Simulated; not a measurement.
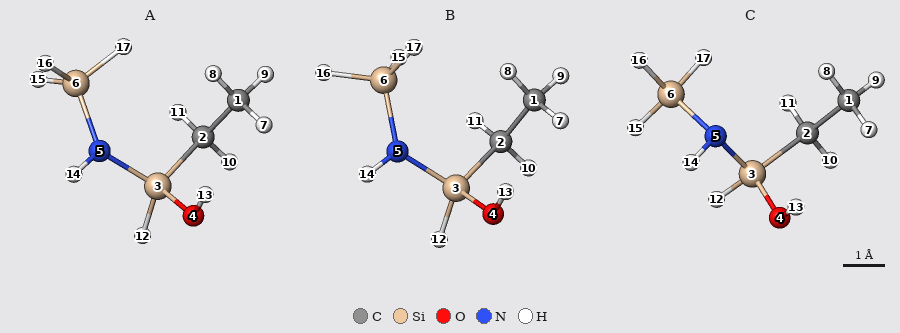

3 geometries from one relaxation of C2H11NOSi2, in shuffled order. Style: ball-and-stick. Shown at a tilt.

The run was meant to prepare an end point of a later path (torsion) calculation, from a guessed geometry; whether the relaxed structure still is that end point isn't judged here.

All numbers below come from RKS B3LYP-D4/6-31G. Set-up: no spin polarisation; force threshold 0.015 eV/Å; at most 40 steps.

Put them in the order of the run, from the start to the converged end.

Answer. C, A, B. They are steps 0, 11, 30, at +37.3 kcal/mol, +0.79 kcal/mol relative to the last. The atom that moves furthest after the best rigid fit is H15 (2.33 Å). By element the largest moves are H 2.33 Å, N 0.78 Å, O 0.54 Å, Si 0.52 Å, C 0.44 Å. Near-neighbour distances that change, for instance: Si3–Si6 2.805 → 3.223 Å, Si3–O4 1.586 → 1.735 Å, Si3–N5 1.676 → 1.774 Å, N5–Si6 1.719 → 1.784 Å. Bond angles that change, for instance: Si3–N5–Si6 111.4° → 129.8°, O4–Si3–H12 111.7° → 101.3°, O4–Si3–N5 102.7° → 112.9°. The energy falls by 37.3 kcal/mol in 29 accepted moves (30 points after the start). Largest force component: 4 eV/Å at the start, 0.0049 eV/Å at the end. The line search rejected the trial step at point 28 of the run, counted from 0.

Limits of the set-up: the basis has no polarisation functions, which atoms past neon need.

Time and hardware: the B3LYP-D4/6-31G relaxation behind this (17 atoms in its input) took 4 min (wall time) on one thread of Arm Neoverse V2, with a peak memory of 0.22 GiB. The command was `dft run input.yaml --threads 1 --pin off --max-ram 2048MiB --backend cpu --events-out ev --progress --plain --runs-dir out`. The host was shared with other jobs. The program was a development build.
